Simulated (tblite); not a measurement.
Saddle-point search, with input and output: C₇H₉BSi

C₇H₉BSi, computed with GFN2-xTB saddle search (eigenvector following) and harmonic vibrations, gas phase (tblite 0.8.0).

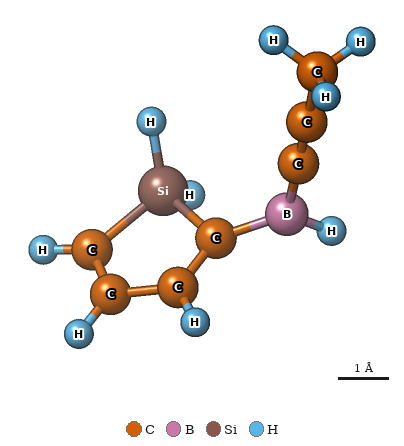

Figure 1. The input geometry (ball-and-stick view, seen at a tilt). Bond lengths as drawn: B–C 1.50 to 1.53 Å, B–H 1.18 Å, C–C 1.21 to 1.45 Å, C–H 1.08 to 1.09 Å, C–Si 1.88 to 1.91 Å and H–Si 1.47 Å.

### Key numbers

```json
{"quantity": "outcome", "value": "converged"}
{"quantity": "total energy", "value": "−609.7169 eV"}
{"quantity": "point group", "value": "C1"}
{"quantity": "hardware", "value": "1 CPU thread, shared host"}
{"quantity": "wall time", "value": "5.1 s"}
{"quantity": "peak memory", "value": "0.2 GiB"}
```

### Input file
```
{"job": {"xc": "GFN2-xTB", "basis": "xTB", "kind": "saddle"}, "charge": 0, "multiplicity": 1}
C      4.011941    -0.281841     0.505437
C      2.690653    -0.595524     0.013056
C      1.589302    -0.860950    -0.408216
B      0.215329    -1.155192    -0.937778
C     -0.993624    -0.455397    -0.318515
C     -1.803035    -0.736104     0.715044
C     -2.867322     0.208747     1.017593
C     -2.931056     1.299940     0.242480
Si    -1.561637     1.222331    -1.045296
H      4.267873    -0.960540     1.319545
H      4.748909    -0.392009    -0.290891
H      4.038695     0.741521     0.880571
H      0.093640    -1.840516    -1.885204
H     -1.706708    -1.632287     1.314345
H     -3.542954     0.004989     1.838223
H     -3.671623     2.069283     0.381530
H     -2.048574     1.108759    -2.422510
H     -0.529810     2.254789    -0.919415
```

The first line tells a small driver script what to run in tblite; the rest is the geometry in Å.

Run as:
```bash
OMP_NUM_THREADS=1 python <driver script> task.json out
```

### Output
```
step      E/eV     max force
  0    -609.71443   0.0593
  1    -609.71685   0.0466
  2    -609.71692   0.0103
  3    -609.71692   0.0051
  4    -609.71690   0.0134
  5    -609.71690   0.0087
  6    -609.71690   0.0014
lowest wavenumbers (cm-1): -15.3 15.1 49.0 146.8 152.4 191.0
```

### Trajectory as extended XYZ (Å, eV, eV/Å), 7 frames, from step=0 to step=6
```
18
Properties=species:S:1:pos:R:3:forces:R:3 step=0 energy=-609.71443
C     4.0119   -0.2818    0.5054    0.0120  -0.0010   0.0040
C     2.6907   -0.5955    0.0131   -0.0380  -0.0150  -0.0180
C     1.5893   -0.8609   -0.4082   -0.0010   0.0200  -0.0060
B     0.2153   -1.1552   -0.9378   -0.0080   0.0040  -0.0050
C    -0.9936   -0.4554   -0.3185    0.0290   0.0230   0.0240
C    -1.8030   -0.7361    0.7150   -0.0330  -0.0240  -0.0430
C    -2.8673    0.2087    1.0176    0.0320   0.0100   0.0260
C    -2.9311    1.2999    0.2425    0.0010  -0.0010   0.0170
Si   -1.5616    1.2223   -1.0453   -0.0120  -0.0080   0.0000
H     4.2679   -0.9605    1.3195    0.0090   0.0040   0.0000
H     4.7489   -0.3920   -0.2909    0.0080   0.0010   0.0140
H     4.0387    0.7415    0.8806    0.0110   0.0010   0.0070
H     0.0936   -1.8405   -1.8852   -0.0060  -0.0280   0.0100
H    -1.7067   -1.6323    1.3143    0.0050   0.0040  -0.0040
H    -3.5430    0.0050    1.8382    0.0030   0.0030  -0.0110
H    -3.6716    2.0693    0.3815   -0.0060  -0.0020  -0.0050
H    -2.0486    1.1088   -2.4225    0.0090   0.0040  -0.0060
H    -0.5298    2.2548   -0.9194   -0.0170   0.0060  -0.0030
18
Properties=species:S:1:pos:R:3:forces:R:3 step=1 energy=-609.71685
C     4.0194   -0.2981    0.5159   -0.0050   0.0000   0.0060
C     2.6995   -0.5883    0.0025   -0.0060  -0.0010  -0.0010
C     1.5979   -0.8354   -0.4300    0.0130   0.0000   0.0020
B     0.2209   -1.1445   -0.9428   -0.0030  -0.0210  -0.0260
C    -0.9836   -0.4279   -0.3306   -0.0030   0.0000  -0.0040
C    -1.7853   -0.7223    0.7057    0.0000   0.0000   0.0000
C    -2.8565    0.2098    1.0209    0.0010   0.0090  -0.0060
C    -2.9470    1.2963    0.2418    0.0010  -0.0100   0.0070
Si   -1.5877    1.2360   -1.0582    0.0060   0.0020   0.0040
H     4.2602   -0.9999    1.3157   -0.0030   0.0100  -0.0110
H     4.7654   -0.3970   -0.2734   -0.0030   0.0000   0.0040
H     4.0551    0.7154    0.9178   -0.0020  -0.0120  -0.0050
H     0.0880   -1.8854   -1.8489    0.0060   0.0290   0.0360
H    -1.6681   -1.6150    1.3065   -0.0010   0.0050  -0.0040
H    -3.5203   -0.0018    1.8489    0.0030   0.0010  -0.0040
H    -3.6998    2.0533    0.3839    0.0030  -0.0040   0.0000
H    -2.0744    1.1078   -2.4345    0.0010   0.0000   0.0010
H    -0.5838    2.2970   -0.9413   -0.0070  -0.0070  -0.0010
18
Properties=species:S:1:pos:R:3:forces:R:3 step=2 energy=-609.71692
C     4.0186   -0.2942    0.5116    0.0000  -0.0020  -0.0050
C     2.6987   -0.5884    0.0014    0.0010  -0.0010  -0.0010
C     1.5970   -0.8379   -0.4287   -0.0030  -0.0010  -0.0020
B     0.2198   -1.1483   -0.9401    0.0000  -0.0030  -0.0060
C    -0.9846   -0.4309   -0.3290    0.0010  -0.0010  -0.0010
C    -1.7904   -0.7263    0.7037    0.0000   0.0000   0.0000
C    -2.8598    0.2077    1.0186    0.0010  -0.0020   0.0020
C    -2.9446    1.2968    0.2429    0.0000   0.0030  -0.0020
Si   -1.5812    1.2371   -1.0525    0.0000   0.0010   0.0000
H     4.2555   -0.9817    1.3240    0.0000  -0.0030   0.0040
H     4.7659   -0.4098   -0.2740   -0.0010   0.0000  -0.0010
H     4.0565    0.7257    0.8949    0.0010   0.0070   0.0030
H     0.0872   -1.8888   -1.8445    0.0010   0.0050   0.0090
H    -1.6775   -1.6210    1.3021    0.0000  -0.0010   0.0010
H    -3.5269   -0.0046    1.8436    0.0000   0.0000   0.0010
H    -3.6958    2.0552    0.3850    0.0000   0.0000   0.0000
H    -2.0630    1.1153   -2.4310    0.0000   0.0000   0.0000
H    -0.5751    2.2943   -0.9281    0.0000   0.0010   0.0000
18
Properties=species:S:1:pos:R:3:forces:R:3 step=3 energy=-609.71692
C     4.0194   -0.2981    0.5152   -0.0010  -0.0020  -0.0030
C     2.6996   -0.5890    0.0025   -0.0010  -0.0010  -0.0010
C     1.5981   -0.8360   -0.4296    0.0030   0.0010   0.0010
B     0.2212   -1.1437   -0.9431    0.0000   0.0030   0.0020
C    -0.9837   -0.4279   -0.3311   -0.0010   0.0010   0.0010
C    -1.7860   -0.7236    0.7044    0.0000   0.0000   0.0000
C    -2.8569    0.2083    1.0206    0.0000   0.0010  -0.0010
C    -2.9468    1.2956    0.2429    0.0000  -0.0010   0.0010
Si   -1.5872    1.2368   -1.0566    0.0000   0.0000   0.0010
H     4.2543   -0.9884    1.3259    0.0000  -0.0010   0.0020
H     4.7674   -0.4124   -0.2699   -0.0010   0.0000  -0.0010
H     4.0583    0.7206    0.9016    0.0000   0.0040   0.0020
H     0.0891   -1.8813   -1.8491   -0.0010  -0.0040  -0.0030
H    -1.6695   -1.6172    1.3037    0.0000   0.0000   0.0000
H    -3.5209   -0.0041    1.8481    0.0000   0.0000  -0.0010
H    -3.6993    2.0527    0.3859    0.0000   0.0000   0.0000
H    -2.0732    1.1101   -2.4332    0.0000   0.0000   0.0000
H    -0.5839    2.2975   -0.9382    0.0000  -0.0010   0.0000
18
Properties=species:S:1:pos:R:3:forces:R:3 step=4 energy=-609.71690
C     4.0185   -0.3012    0.5200    0.0050   0.0040   0.0070
C     2.6995   -0.5899    0.0043    0.0010   0.0020   0.0020
C     1.5986   -0.8353   -0.4303   -0.0050  -0.0010  -0.0030
B     0.2220   -1.1412   -0.9460    0.0000  -0.0040  -0.0040
C    -0.9828   -0.4256   -0.3332    0.0010  -0.0010  -0.0010
C    -1.7805   -0.7192    0.7063    0.0000  -0.0010   0.0000
C    -2.8522    0.2115    1.0231    0.0000  -0.0010   0.0010
C    -2.9474    1.2957    0.2418    0.0000   0.0010  -0.0010
Si   -1.5930    1.2346   -1.0630    0.0000   0.0000  -0.0010
H     4.2621   -1.0111    1.3114   -0.0010   0.0060  -0.0070
H     4.7640   -0.3892   -0.2711   -0.0020   0.0010   0.0060
H     4.0510    0.7077    0.9332    0.0000  -0.0120  -0.0060
H     0.0899   -1.8781   -1.8532    0.0010   0.0050   0.0070
H    -1.6602   -1.6106    1.3081    0.0000  -0.0010   0.0000
H    -3.5125    0.0009    1.8540    0.0000   0.0000   0.0000
H    -3.7006    2.0519    0.3852   -0.0010   0.0010   0.0000
H    -2.0847    1.1008   -2.4370    0.0000   0.0000   0.0010
H    -0.5918    2.2982   -0.9535    0.0000   0.0010   0.0000
18
Properties=species:S:1:pos:R:3:forces:R:3 step=5 energy=-609.71690
C     4.0192   -0.3072    0.5259    0.0040   0.0010   0.0010
C     2.7005   -0.5917    0.0068   -0.0020   0.0000  -0.0010
C     1.6000   -0.8334   -0.4307    0.0030   0.0010   0.0020
B     0.2239   -1.1348   -0.9502    0.0010   0.0030   0.0030
C    -0.9814   -0.4215   -0.3358   -0.0020   0.0010   0.0020
C    -1.7735   -0.7142    0.7083    0.0010   0.0010  -0.0010
C    -2.8472    0.2138    1.0264   -0.0010   0.0030  -0.0020
C    -2.9503    1.2944    0.2410    0.0010  -0.0040   0.0030
Si   -1.6021    1.2329   -1.0703    0.0010   0.0000   0.0010
H     4.2657   -1.0281    1.3063   -0.0020   0.0060  -0.0060
H     4.7645   -0.3811   -0.2670   -0.0050   0.0010   0.0060
H     4.0492    0.6956    0.9538    0.0010  -0.0070  -0.0030
H     0.0926   -1.8659   -1.8615   -0.0010  -0.0030  -0.0040
H    -1.6478   -1.6035    1.3124    0.0000   0.0020  -0.0010
H    -3.5026    0.0042    1.8615    0.0010   0.0010  -0.0020
H    -3.7053    2.0488    0.3854    0.0000  -0.0010   0.0000
H    -2.1003    1.0902   -2.4411    0.0010   0.0000   0.0020
H    -0.6051    2.3017   -0.9711   -0.0020  -0.0020   0.0000
18
Properties=species:S:1:pos:R:3:forces:R:3 step=6 energy=-609.71690
C     4.0194   -0.3116    0.5306    0.0000   0.0000   0.0010
C     2.7012   -0.5926    0.0086    0.0000   0.0000   0.0000
C     1.6010   -0.8318   -0.4313    0.0000   0.0000   0.0000
B     0.2254   -1.1295   -0.9542    0.0000   0.0000   0.0000
C    -0.9803   -0.4184   -0.3380    0.0000   0.0000   0.0000
C    -1.7678   -0.7104    0.7097    0.0000   0.0000   0.0000
C    -2.8429    0.2154    1.0291    0.0000   0.0010   0.0000
C    -2.9522    1.2933    0.2409    0.0000  -0.0010   0.0000
Si   -1.6093    1.2313   -1.0757    0.0000   0.0000   0.0000
H     4.2661   -1.0393    1.3044    0.0000   0.0010  -0.0010
H     4.7649   -0.3778   -0.2624    0.0000   0.0000   0.0010
H     4.0485    0.6870    0.9676    0.0000  -0.0010  -0.0010
H     0.0947   -1.8558   -1.8697    0.0000   0.0000   0.0000
H    -1.6379   -1.5980    1.3153    0.0000   0.0000   0.0000
H    -3.4944    0.0066    1.8675    0.0000   0.0000   0.0000
H    -3.7083    2.0463    0.3863    0.0000   0.0000   0.0000
H    -2.1128    1.0817   -2.4437    0.0000   0.0000   0.0010
H    -0.6154    2.3037   -0.9849    0.0000   0.0000   0.0000
```

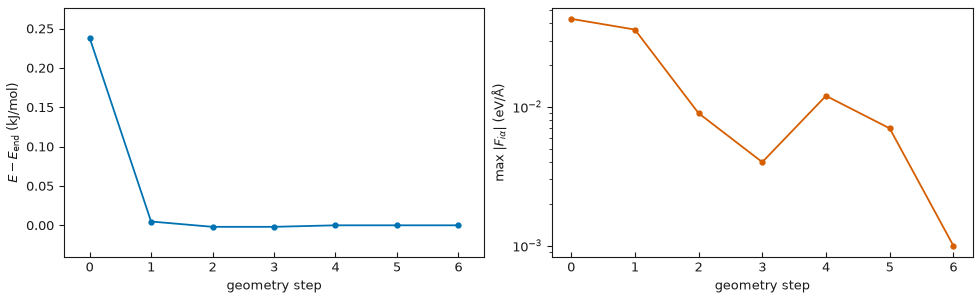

Figure 2. Progress of the saddle-point search, step by step (steps are counted from 0).

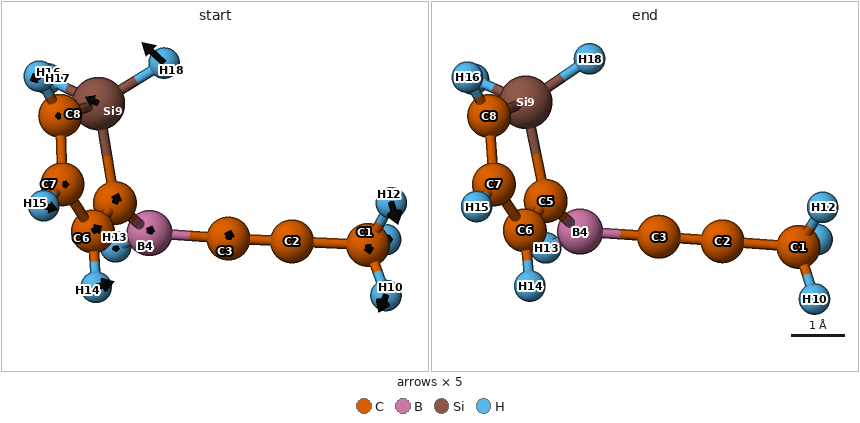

Figure 3. Before (left) and after (right) the saddle-point search, at one scale (ball-and-stick view, seen at a tilt). The black arrows give the displacements, magnified 5 times. The atom that moves furthest after the best rigid fit is H18 (0.12 Å). Largest moves by element: H 0.12 Å, Si 0.06 Å, C 0.04 Å, B 0.03 Å. Over 6 geometry steps the energy falls by 0.24 kJ/mol. The largest force component goes from 0.043 to 0.001 eV/Å. (Atoms are counted from 1 in the order of the input.)

Hardware used: one thread of Arm Neoverse V1. The machine was shared with other jobs.
